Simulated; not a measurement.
# Honeycomb GaP bilayer: how its atoms lie

Honeycomb GaP bilayer; a = 3.878 Å in the plane. This is the relaxed structure, by PBE with D3(BJ) dispersion.

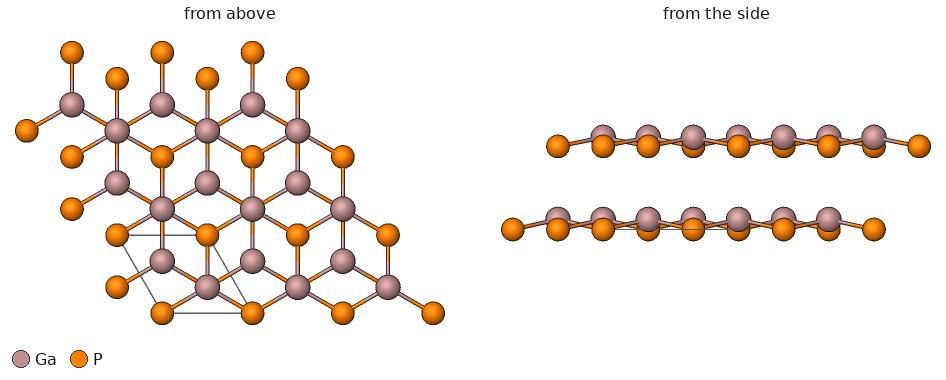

Two layers lie on one another. The gap between them, from the highest nuclei of one to the lowest of the next, measures 3.14 Å, and no bonds cross it. The closest atoms on its two sides are 3.86 Å apart. Each Ga has three P neighbours, 2.27–2.28 Å away, in a flat triangle.

Run time: 22 s on 4 threads of Intel Xeon 6975P-C (Granite Rapids), shared host (cell relaxation, PBE-D3(BJ), GaP, 4 atoms, k-mesh 12×12×1, cutoff 420 eV).
